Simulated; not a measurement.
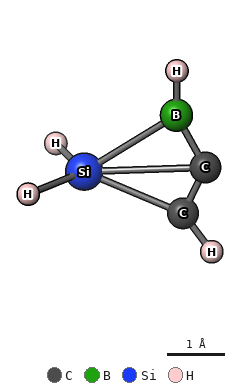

Starting structure of C₂H₄BSi (charge +1). Style: ball-and-stick. Shown at a tilt.



The calculation used RKS PBE-D4/def2-SVP.

The input:
```yaml
crystal:
  periodic: [false, false, false]
  atoms:
    - {symbol: C, position_ang: [0.254460, 0.723067, -0.829301]}
    - {symbol: C, position_ang: [-0.031254, 1.162107, -0.023363]}
    - {symbol: B, position_ang: [-0.322996, 0.689682, 0.891905]}
    - {symbol: Si, position_ang: [0.067665, -1.005491, -0.100659]}
    - {symbol: H, position_ang: [0.464768, 1.203149, -1.503090]}
    - {symbol: H, position_ang: [-0.586418, 0.736468, 1.670715]}
    - {symbol: H, position_ang: [-1.248008, -1.799074, -0.498454]}
    - {symbol: H, position_ang: [1.401782, -1.709908, 0.392248]}
basis:
  gaussian: {orbitals: def2-SVP}
total_charge: 1
hamiltonian: {xc: pbe, dispersion: d4}
relax: {f_tol: 0.03, max_steps: 250}
```

Command:
```bash
dft run in.yaml --threads 2 --pin off --events-out ev --progress --plain --max-ram 4352MiB
```

**Predict the outcome.**

H6 moves most after the best rigid fit: 0.80 Å. Largest moves by element: H 0.80 Å, B 0.43 Å, C 0.37 Å, Si 0.08 Å. Near-neighbour distances that change, for instance: C1–B3 1.816 → 2.611 Å, B3–H6 0.823 → 1.195 Å, C2–B3 1.071 → 1.438 Å, C1–C2 0.961 → 1.317 Å. Among the angles between lasting bonds that change: C1–Si4–B3 55.6° → 77.5°, C2–B3–Si4 84.1° → 63.8°, C2–C1–H5 118.6° → 138.3°. Over 7 geometry steps the energy falls by 21.792 eV. Largest force component: 47 eV/Å at the start, 0.013 eV/Å at the end. Cost: 8 s on 2 threads of Intel Xeon Platinum 8488C (shared host).

Final geometry:

```xyz
8

C     0.3730    0.6608   -1.1750
C    -0.0365    1.0956   -0.0016
B    -0.4589    0.6541    1.3000
Si    0.0836   -0.9466   -0.1538
H     0.6845    1.0805   -2.1446
H    -0.8413    0.7202    2.4305
H    -1.1528   -1.6743   -0.5481
H     1.3485   -1.5902    0.2927
```

After the run, drawn alike:

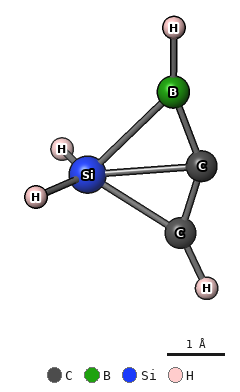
